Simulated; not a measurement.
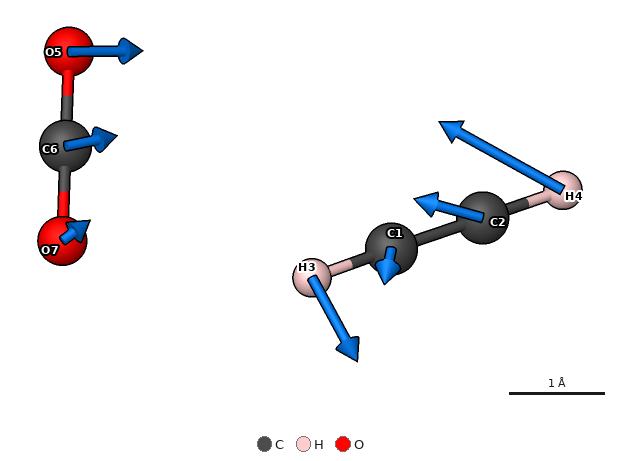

This is a relaxation of C3H2O2 (coarse preliminary run). The starting structure is drawn; blue arrows show the displacements, at their true length. The two geometries are superimposed by the best rigid fit.

A ball-and-stick model, seen at a tilt.

Level of theory: RKS PBE-D4/def2-SVP. (force threshold 0.03 eV/Å; at most 250 steps)

Atoms of which element are displaced furthest, and by how much?

Answer. Hydrogen: up to 1.51 Å, against 0.90 Å for oxygen.

What did the optimiser do to the structure, and how much energy did it gain?

Answer. After 15 geometry steps the energy has fallen by 0.250 eV. Largest force component: 2.7 eV/Å at the start, 0.018 eV/Å at the end. The forces were under the threshold at step 4 (counted from 0), but the run went on from there. The largest move after the best rigid fit is that of H4, 1.51 Å. Largest moves by element: H 1.51 Å, O 0.90 Å, C 0.78 Å. Among the contacts that change: C1–H3 1.051 → 1.081 Å, C6–O7 1.144 → 1.174 Å, C1–C2 1.194 → 1.220 Å. Cost: 6 s on 4 threads of Intel Xeon 6975P-C, with other jobs on the host.

Limits of the set-up: the start holds two separate molecules, 2.7 Å apart at their closest, whose relative position is a soft coordinate.
